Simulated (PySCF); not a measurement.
# C₃H₇BSi: core binding energies at several levels of theory

How much do the core binding energies of C₃H₇BSi (`B[C@H]1[SiH2]C1=C`) depend on the level of theory, and what does each level cost?

The runs use PySCF 2.14.0, with density-fitted response routines of our own; the level of theory stands in each step. All values are computed, except where a source is named. Atoms are numbered from 0 throughout.

### 1 The molecule as given

12 atoms, charge 0, multiplicity 1; geometry from: GFN2-xTB. The atoms were then displaced at random by about 0.01 Å, so the start is not that level's minimum.

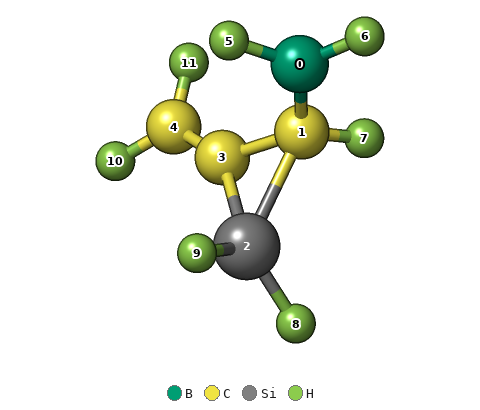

As it starts; boron teal, carbon yellow, silicon grey, hydrogen green, atoms numbered.

### 2 Geometry optimisation at PBE0-D3(BJ)/def2-SVP

The job: settings as JSON, then the geometry in Å.

```
{"job": {"xc": "PBE0", "basis": "def2-SVP", "d3": "d3bj", "grid": 1, "shake": 0.01, "kind": "geom"}, "charge": 0, "multiplicity": 1}
B      1.773150    -0.107910     0.627310
C      0.629850    -0.357230    -0.367750
Si    -0.927580    -1.242190     0.445260
C     -0.629860     0.402360    -0.355630
C     -1.092170     1.566890    -0.775900
H      1.557300     0.604250     1.556090
H      2.811200    -0.589220     0.477480
H      0.904770    -0.759330    -1.343620
H     -1.476020    -2.326220    -0.304290
H     -0.967050    -1.386290     1.907270
H     -2.120190     1.890610    -0.625390
H     -0.423720     2.276010    -1.249860
```

The run is started by

```console
> OMP_NUM_THREADS=1 python probes_run.py task.json out
```

The driver reads the jobs from task.json and runs them one after another.

What it wrote:

```text
step   0  E = -432.28405021  max force = 0.032337
step   1  E = -432.29128469  max force = 0.006923
step   2  E = -432.29196957  max force = 0.005684
step   3  E = -432.29259498  max force = 0.005461
step   4  E = -432.29317248  max force = 0.005953
step   5  E = -432.29363029  max force = 0.002838
step   6  E = -432.29372990  max force = 0.001337
step   7  E = -432.29375408  max force = 0.000724
step   8  E = -432.29376551  max force = 0.000541
step   9  E = -432.29376892  max force = 0.000554
step  10  E = -432.29377099  max force = 0.000238
optimisation converged
```

It took 48 s on 1 thread of Arm Neoverse V1, shared host; peak memory 0.46 GiB.

Relaxation path:

```
step  energy from step 0 (eV)  largest force component (eV/Å)
   0                   0.0000                          1.6628
   1                  -0.1969                          0.3560
   2                  -0.2155                          0.2923
   3                  -0.2325                          0.2808
   4                  -0.2482                          0.3061
   5                  -0.2607                          0.1459
   6                  -0.2634                          0.0688
   7                  -0.2641                          0.0372
   8                  -0.2644                          0.0278
   9                  -0.2645                          0.0285
  10                  -0.2645                          0.0122
```

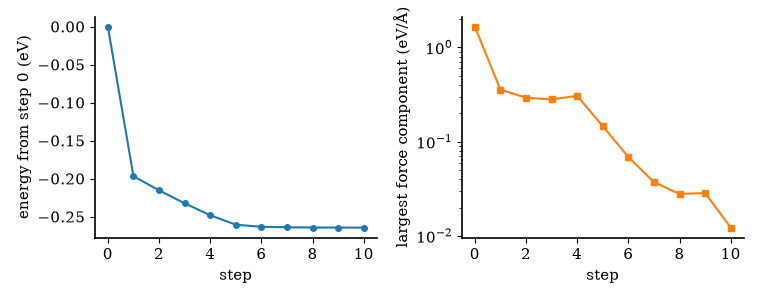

Energy and largest force along the relaxation.

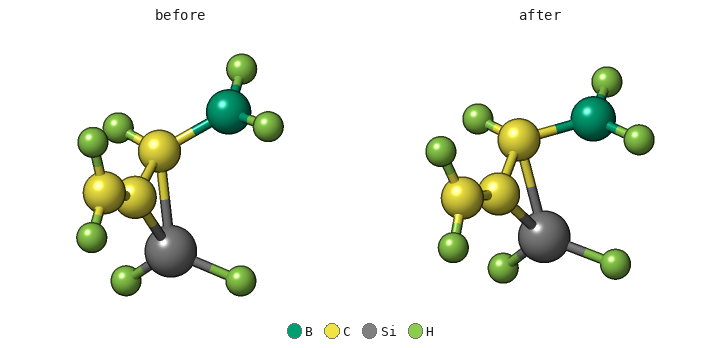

Before and after, at one scale.

Distances of close pairs at the start and the end, largest changes first:

```
  bond  before (Å)  after (Å)  change (Å)
Si2–H8       1.427      1.483      +0.056
 B0–H6       1.154      1.209      +0.055
 B0–C1       1.536      1.509      -0.027
 B0–H5       1.190      1.212      +0.022
Si2–C3       1.853      1.831      -0.022
C4–H11       1.084      1.096      +0.012
Si2–H9       1.470      1.480      +0.010
 C1–H7       1.091      1.101      +0.010
```

The final coordinates are the input of the step that follows.

```
                         at the end point                value
  point group (found at 0.08 Å tolerance)                   C1
rotational constants (GHz, main isotopes)  6.117, 3.651, 2.592
                        dipole moment (D)                 2.00
```

### 3 Core holes by ΔSCF: SCAN, X2C

The job: settings as JSON, then the geometry in Å.

```
{"job": {"kind": "xps"}, "charge": 0, "multiplicity": 1}
B      1.671097    -0.266574     0.661186
C      0.722804    -0.110332    -0.502267
Si    -0.654696    -1.086839     0.525239
C     -0.618805     0.503001    -0.382601
C     -1.253831     1.572437    -0.850916
H      1.432818     0.270318     1.721661
H      2.661461    -0.948398     0.534646
H      0.970826    -0.577362    -1.467761
H     -1.176951    -2.293481    -0.161271
H     -0.666193    -1.156634     2.003592
H     -2.307257     1.753847    -0.622159
H     -0.737928     2.312849    -1.473054
```

Method: delta-SCF UKS SCAN, pcX-2 on the ionised atom, pcseg-1 elsewhere, spin-free X2C.

What it wrote:

```text
ground state, core basis on atom 0 (B), 140 functions
  cycle   1  E = -433.20039354  |g| = 4.74e-01
  cycle   2  E = -433.05015757  |g| = 8.07e-01
  cycle   3  E = -433.26905284  |g| = 1.32e-01
  cycle   4  E = -433.27313424  |g| = 6.76e-02
  cycle   5  E = -433.27426666  |g| = 2.46e-02
  cycle   6  E = -433.27445364  |g| = 7.37e-03
  cycle   7  E = -433.27446697  |g| = 1.63e-03
  cycle   8  E = -433.27446864  |g| = 5.51e-04
  cycle   9  E = -433.27446989  |g| = 1.28e-04
  E(ground) = -433.31304630 Eh
hole in B 1s of atom 0
  cycle   1  E = -425.68864164  |g| = 1.17e+00
  cycle   2  E = -424.23462802  |g| = 1.82e+00
  cycle   3  E = -425.93399237  |g| = 5.26e-01
  cycle   4  E = -426.08272822  |g| = 2.43e-01
  cycle   5  E = -426.11842948  |g| = 6.74e-02
  cycle   6  E = -426.12121121  |g| = 3.31e-02
  cycle   7  E = -426.12192428  |g| = 2.04e-02
  cycle   8  E = -426.12230757  |g| = 1.24e-02
  cycle   9  E = -426.12255730  |g| = 7.61e-03
  cycle  10  E = -426.12271082  |g| = 4.56e-03
  cycle  11  E = -426.12273165  |g| = 2.22e-03
  cycle  12  E = -426.12273911  |g| = 1.13e-03
  cycle  13  E = -426.12274302  |g| = 8.01e-04
  cycle  14  E = -426.12274566  |g| = 6.29e-04
  cycle  15  E = -426.12274995  |g| = 3.21e-04
  E(ion) = -426.16159963 Eh   <S^2> = 0.8894   hole on atom = 1.000   binding energy = 194.601 eV
ground state, core basis on atom 1 (C), 140 functions
  cycle   1  E = -433.28409699  |g| = 5.85e-02
  cycle   2  E = -433.28398506  |g| = 2.68e-02
  cycle   3  E = -433.28396088  |g| = 2.83e-02
  cycle   4  E = -433.28419595  |g| = 3.72e-03
  cycle   5  E = -433.28419713  |g| = 1.29e-03
  cycle   6  E = -433.28419992  |g| = 2.80e-04
  E(ground) = -433.32157885 Eh
hole in C 1s of atom 1
  cycle   1  E = -422.02386736  |g| = 1.52e+00
  cycle   2  E = -420.86143519  |g| = 2.09e+00
  cycle   3  E = -422.48317405  |g| = 5.09e-01
  cycle   4  E = -422.52082984  |g| = 4.11e-01
  cycle   5  E = -422.61401407  |g| = 8.98e-02
  cycle   6  E = -422.61766443  |g| = 1.54e-02
  cycle   7  E = -422.61778743  |g| = 7.76e-03
  cycle   8  E = -422.61782311  |g| = 3.10e-03
  cycle   9  E = -422.61783001  |g| = 1.58e-03
  cycle  10  E = -422.61783457  |g| = 6.55e-04
  cycle  11  E = -422.61783594  |g| = 4.23e-04
  E(ion) = -422.65385284 Eh   <S^2> = 0.7761   hole on atom = 1.000   binding energy = 290.284 eV
ground state, core basis on atom 2 (Si), 151 functions
  cycle   1  E = -433.37830909  |g| = 2.87e-01
  cycle   2  E = -433.37819521  |g| = 4.43e-02
  cycle   3  E = -433.37725616  |g| = 6.79e-02
  cycle   4  E = -433.37841440  |g| = 2.02e-02
  cycle   5  E = -433.37851552  |g| = 2.86e-03
  cycle   6  E = -433.37851854  |g| = 3.60e-04
  E(ground) = -433.37407359 Eh
hole in Si 1s of atom 2
  cycle   1  E = -364.42312303  |g| = 4.35e+00
  cycle   2  E = -363.98740308  |g| = 2.36e+00
  cycle   3  E = -364.42330777  |g| = 1.22e+00
  cycle   4  E = -365.34778822  |g| = 4.73e-01
  cycle   5  E = -365.46997668  |g| = 2.21e-01
  cycle   6  E = -365.48809973  |g| = 1.29e-01
  cycle   7  E = -365.49708113  |g| = 3.83e-02
  cycle   8  E = -365.49793905  |g| = 6.03e-03
  cycle   9  E = -365.49795776  |g| = 2.90e-03
  cycle  10  E = -365.49796314  |g| = 1.30e-03
  cycle  11  E = -365.49796580  |g| = 7.38e-04
  cycle  12  E = -365.49796692  |g| = 4.58e-04
  E(ion) = -365.50167100 Eh   <S^2> = 0.7541   hole on atom = 1.000   binding energy = 1846.902 eV
hole in Si 2p of atom 2
  cycle   1  E = -429.08100904  |g| = 1.24e+00
  cycle   2  E = -428.53549541  |g| = 1.39e+00
  cycle   3  E = -429.22529473  |g| = 5.26e-01
  cycle   4  E = -429.40333433  |g| = 1.66e-01
  cycle   5  E = -429.41578243  |g| = 8.19e-02
  cycle   6  E = -429.41882546  |g| = 4.39e-02
  cycle   7  E = -429.41992378  |g| = 7.33e-03
  cycle   8  E = -429.41995954  |g| = 2.67e-03
  cycle   9  E = -429.41996735  |g| = 1.36e-03
  cycle  10  E = -429.41997151  |g| = 8.46e-04
  cycle  11  E = -429.41997336  |g| = 4.34e-04
  E(ion) = -429.42713018 Eh   <S^2> = 0.7567   hole on atom = 1.002   binding energy = 107.402 eV
  2p3/2 = 107.152 eV   2p1/2 = 107.776 eV
ground state, core basis on atom 3 (C), 140 functions
  cycle   1  E = -433.28555760  |g| = 6.03e-02
  cycle   2  E = -433.28548312  |g| = 2.79e-02
  cycle   3  E = -433.28544525  |g| = 3.08e-02
  cycle   4  E = -433.28568613  |g| = 1.03e-02
  cycle   5  E = -433.28571996  |g| = 1.14e-03
  cycle   6  E = -433.28571922  |g| = 2.93e-04
  E(ground) = -433.32311857 Eh
hole in C 1s of atom 3
  cycle   1  E = -422.01663133  |g| = 1.52e+00
  cycle   2  E = -420.82906817  |g| = 2.12e+00
  cycle   3  E = -422.49776797  |g| = 4.88e-01
  cycle   4  E = -422.55493573  |g| = 3.25e-01
  cycle   5  E = -422.60685492  |g| = 1.07e-01
  cycle   6  E = -422.61336061  |g| = 2.36e-02
  cycle   7  E = -422.61379146  |g| = 1.03e-02
  cycle   8  E = -422.61395426  |g| = 5.66e-03
  cycle   9  E = -422.61405465  |g| = 4.36e-03
  cycle  10  E = -422.61412781  |g| = 3.32e-03
  cycle  11  E = -422.61415510  |g| = 2.06e-03
  cycle  12  E = -422.61416675  |g| = 1.04e-03
  cycle  13  E = -422.61416898  |g| = 3.28e-04
  E(ion) = -422.65041180 Eh   <S^2> = 0.8368   hole on atom = 1.000   binding energy = 290.419 eV
ground state, core basis on atom 4 (C), 140 functions
  cycle   1  E = -433.28347312  |g| = 5.97e-02
  cycle   2  E = -433.28290291  |g| = 5.21e-02
  cycle   3  E = -433.28308618  |g| = 4.45e-02
  cycle   4  E = -433.28361935  |g| = 7.45e-03
  cycle   5  E = -433.28363549  |g| = 9.32e-04
  cycle   6  E = -433.28363594  |g| = 2.93e-04
  E(ground) = -433.32058188 Eh
hole in C 1s of atom 4
  cycle   1  E = -422.02456036  |g| = 1.51e+00
  cycle   2  E = -420.77139980  |g| = 2.05e+00
  cycle   3  E = -422.45037134  |g| = 5.21e-01
  cycle   4  E = -422.52358746  |g| = 3.99e-01
  cycle   5  E = -422.61225860  |g| = 9.87e-02
  cycle   6  E = -422.61627191  |g| = 3.06e-02
  cycle   7  E = -422.61680513  |g| = 1.21e-02
  cycle   8  E = -422.61689087  |g| = 6.78e-03
  cycle   9  E = -422.61692902  |g| = 2.32e-03
  cycle  10  E = -422.61693849  |g| = 1.36e-03
  cycle  11  E = -422.61694256  |g| = 4.78e-04
  E(ion) = -422.65354872 Eh   <S^2> = 0.7865   hole on atom = 1.000   binding energy = 290.265 eV
```

Run time: 42 s. Hardware: 1 thread of Arm Neoverse V1, shared host; peak memory 0.53 GiB.

The holes in one table. −ε is the ground-state orbital energy:

```
       hole  stands for                                       environment  ΔSCF (eV; 2p as the shell's mean)  −ε (eV)   ⟨S²⟩
  B1s on B0          B0                            boron bonded to C, 2 H                  194.60 (doubtful)    179.5  0.889
  C1s on C1          C1                        three-membered-ring carbon                             290.28    274.0  0.776
Si1s on Si2         Si2  silicon bonded to 2 C, 2 H, in a 3-membered ring                            1846.90   1794.2  0.754
Si2p on Si2         Si2  silicon bonded to 2 C, 2 H, in a 3-membered ring                             107.36     97.0  0.757
  C1s on C3          C3                   fully substituted alkene carbon                             290.42    274.3  0.837
  C1s on C4          C4                              terminal =CH2 carbon                             290.26    274.0  0.787
```

Doubtful: the ion did not converge, its hole moved, or its ⟨S²⟩ is well above 0.75. Rows just under that mark are hardly safer.

With the spin-orbit splitting: Si2 2p3/2 107.15, 2p1/2 107.78 eV. The table gives each 2p level as the mean over the whole 2p shell (two parts 2p3/2, one part 2p1/2), which differs a little from the single hole in the log.

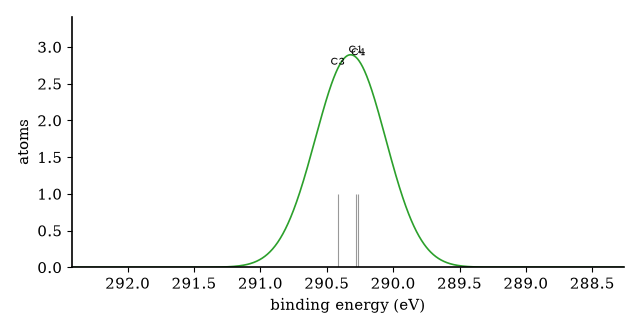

The C1s photoelectron lines, weighted by the number of atoms. Lines are broadened to a width of 0.60 eV (Gaussian).

### 4 Core-electron binding energies: B3LYP, X2C

Same as in step 3 but for these lines:

```diff
@@ -1,2 +1,2 @@
-{"job": {"kind": "xps"}, "charge": 0, "multiplicity": 1}
+{"job": {"kind": "xps", "xc": "B3LYP"}, "charge": 0, "multiplicity": 1}
 B      1.671097    -0.266574     0.661186
```

Level: delta-SCF UKS B3LYP, pcX-2 on the ionised atom, pcseg-1 elsewhere, spin-free X2C.

What it wrote:

```text
ground state, core basis on atom 0 (B), 140 functions
  cycle   1  E = -433.33769031  |g| = 3.97e-01
  cycle   2  E = -433.28029878  |g| = 5.79e-01
  cycle   3  E = -433.38778814  |g| = 8.95e-02
  cycle   4  E = -433.38952501  |g| = 4.56e-02
  cycle   5  E = -433.39003974  |g| = 1.47e-02
  cycle   6  E = -433.39010149  |g| = 3.00e-03
  cycle   7  E = -433.39010613  |g| = 3.84e-04
  E(ground) = -433.38996272 Eh
hole in B 1s of atom 0
  cycle   1  E = -425.78972595  |g| = 1.17e+00
  cycle   2  E = -424.70159221  |g| = 1.70e+00
  cycle   3  E = -426.10476402  |g| = 4.32e-01
  cycle   4  E = -426.19920897  |g| = 2.16e-01
  cycle   5  E = -426.22372197  |g| = 8.11e-02
  cycle   6  E = -426.22702312  |g| = 3.19e-02
  cycle   7  E = -426.22757181  |g| = 6.68e-03
  cycle   8  E = -426.22763016  |g| = 3.50e-03
  cycle   9  E = -426.22766169  |g| = 1.76e-03
  cycle  10  E = -426.22768093  |g| = 8.33e-04
  cycle  11  E = -426.22768305  |g| = 4.01e-04
  E(ion) = -426.22752674 Eh   <S^2> = 0.7836   hole on atom = 1.000   binding energy = 194.900 eV
ground state, core basis on atom 1 (C), 140 functions
  cycle   1  E = -433.39739539  |g| = 4.34e-02
  cycle   2  E = -433.39725119  |g| = 2.86e-02
  cycle   3  E = -433.39728439  |g| = 2.65e-02
  cycle   4  E = -433.39747284  |g| = 4.34e-03
  cycle   5  E = -433.39747597  |g| = 6.36e-04
  cycle   6  E = -433.39747755  |g| = 1.00e-04
  E(ground) = -433.39727278 Eh
hole in C 1s of atom 1
  cycle   1  E = -422.14357365  |g| = 1.53e+00
  cycle   2  E = -421.20783762  |g| = 2.00e+00
  cycle   3  E = -422.65614862  |g| = 3.87e-01
  cycle   4  E = -422.68502672  |g| = 2.91e-01
  cycle   5  E = -422.72824190  |g| = 5.29e-02
  cycle   6  E = -422.72950978  |g| = 8.37e-03
  cycle   7  E = -422.72955201  |g| = 3.05e-03
  cycle   8  E = -422.72955918  |g| = 1.41e-03
  cycle   9  E = -422.72956143  |g| = 5.66e-04
  cycle  10  E = -422.72956163  |g| = 1.43e-04
  E(ion) = -422.72930390 Eh   <S^2> = 0.7639   hole on atom = 1.000   binding energy = 290.290 eV
ground state, core basis on atom 2 (Si), 151 functions
  cycle   1  E = -433.46400079  |g| = 1.64e-01
  cycle   2  E = -433.46403194  |g| = 3.87e-02
  cycle   3  E = -433.46400335  |g| = 3.05e-02
  cycle   4  E = -433.46420748  |g| = 8.34e-03
  cycle   5  E = -433.46422684  |g| = 7.88e-04
  cycle   6  E = -433.46422669  |g| = 1.75e-04
  E(ground) = -433.46402629 Eh
hole in Si 1s of atom 2
  cycle   1  E = -364.54792153  |g| = 4.39e+00
  cycle   2  E = -364.49207633  |g| = 2.20e+00
  cycle   3  E = -365.01904702  |g| = 9.74e-01
  cycle   4  E = -365.53614990  |g| = 4.07e-01
  cycle   5  E = -365.63455232  |g| = 1.17e-01
  cycle   6  E = -365.64007627  |g| = 5.15e-02
  cycle   7  E = -365.64124985  |g| = 2.36e-02
  cycle   8  E = -365.64156290  |g| = 1.89e-03
  cycle   9  E = -365.64156478  |g| = 6.67e-04
  cycle  10  E = -365.64156497  |g| = 3.13e-04
  E(ion) = -365.64132896 Eh   <S^2> = 0.7523   hole on atom = 1.000   binding energy = 1845.550 eV
hole in Si 2p of atom 2
  cycle   1  E = -429.17501838  |g| = 1.23e+00
  cycle   2  E = -428.90848889  |g| = 1.22e+00
  cycle   3  E = -429.42296767  |g| = 3.81e-01
  cycle   4  E = -429.51070436  |g| = 1.16e-01
  cycle   5  E = -429.51756482  |g| = 4.10e-02
  cycle   6  E = -429.51837584  |g| = 1.58e-02
  cycle   7  E = -429.51851426  |g| = 2.79e-03
  cycle   8  E = -429.51851937  |g| = 9.77e-04
  cycle   9  E = -429.51852086  |g| = 4.81e-04
  E(ion) = -429.51829393 Eh   <S^2> = 0.7552   hole on atom = 1.002   binding energy = 107.369 eV
  2p3/2 = 107.110 eV   2p1/2 = 107.731 eV
ground state, core basis on atom 3 (C), 140 functions
  cycle   1  E = -433.39872219  |g| = 4.59e-02
  cycle   2  E = -433.39848363  |g| = 3.76e-02
  cycle   3  E = -433.39868445  |g| = 2.65e-02
  cycle   4  E = -433.39885874  |g| = 5.21e-03
  cycle   5  E = -433.39886811  |g| = 8.07e-04
  cycle   6  E = -433.39886928  |g| = 1.14e-04
  E(ground) = -433.39870158 Eh
hole in C 1s of atom 3
  cycle   1  E = -422.13647537  |g| = 1.53e+00
  cycle   2  E = -421.18332902  |g| = 2.03e+00
  cycle   3  E = -422.64920942  |g| = 4.02e-01
  cycle   4  E = -422.69253858  |g| = 2.45e-01
  cycle   5  E = -422.72254306  |g| = 5.54e-02
  cycle   6  E = -422.72413305  |g| = 1.19e-02
  cycle   7  E = -422.72424323  |g| = 4.86e-03
  cycle   8  E = -422.72428204  |g| = 2.75e-03
  cycle   9  E = -422.72430310  |g| = 1.49e-03
  cycle  10  E = -422.72431111  |g| = 6.22e-04
  cycle  11  E = -422.72431300  |g| = 2.16e-04
  E(ion) = -422.72415429 Eh   <S^2> = 0.7786   hole on atom = 1.000   binding energy = 290.469 eV
ground state, core basis on atom 4 (C), 140 functions
  cycle   1  E = -433.39699274  |g| = 4.66e-02
  cycle   2  E = -433.39660740  |g| = 4.51e-02
  cycle   3  E = -433.39695383  |g| = 2.56e-02
  cycle   4  E = -433.39712455  |g| = 2.95e-03
  cycle   5  E = -433.39712793  |g| = 4.79e-04
  E(ground) = -433.39695709 Eh
hole in C 1s of atom 4
  cycle   1  E = -422.14176465  |g| = 1.51e+00
  cycle   2  E = -421.28994758  |g| = 1.91e+00
  cycle   3  E = -422.64630506  |g| = 3.84e-01
  cycle   4  E = -422.68674805  |g| = 2.60e-01
  cycle   5  E = -422.72400661  |g| = 5.62e-02
  cycle   6  E = -422.72550263  |g| = 1.08e-02
  cycle   7  E = -422.72558778  |g| = 3.92e-03
  cycle   8  E = -422.72560054  |g| = 2.76e-03
  cycle   9  E = -422.72560777  |g| = 9.89e-04
  cycle  10  E = -422.72561066  |g| = 4.12e-04
  E(ion) = -422.72546721 Eh   <S^2> = 0.7691   hole on atom = 1.000   binding energy = 290.386 eV
```

It took 42 s on 1 thread of Arm Neoverse V1, shared host; peak memory 0.61 GiB.

The holes in one table. −ε is the ground-state orbital energy:

```
       hole  stands for                                       environment  ΔSCF (eV; 2p as the shell's mean)  −ε (eV)   ⟨S²⟩
  B1s on B0          B0                            boron bonded to C, 2 H                             194.90    183.1  0.784
  C1s on C1          C1                        three-membered-ring carbon                             290.29    277.3  0.764
Si1s on Si2         Si2  silicon bonded to 2 C, 2 H, in a 3-membered ring                            1845.55   1803.7  0.752
Si2p on Si2         Si2  silicon bonded to 2 C, 2 H, in a 3-membered ring                             107.32     99.6  0.755
  C1s on C3          C3                   fully substituted alkene carbon                             290.47    277.6  0.779
  C1s on C4          C4                              terminal =CH2 carbon                             290.39    277.4  0.769
```

With the spin-orbit splitting: Si2 2p3/2 107.11, 2p1/2 107.73 eV. The table gives each 2p level as the mean over the whole 2p shell (two parts 2p3/2, one part 2p1/2), which differs a little from the single hole in the log.

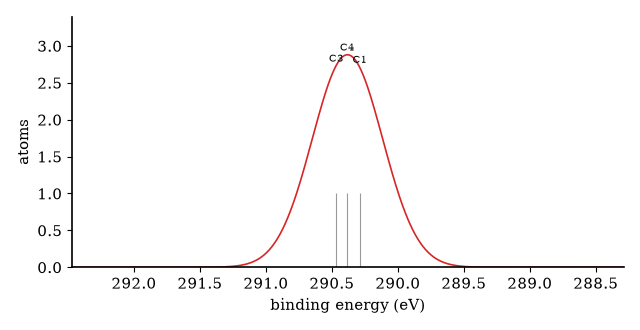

The C1s photoelectron lines, weighted by the number of atoms. Lines are broadened to a width of 0.60 eV (Gaussian).

[end of part 1 of 4]
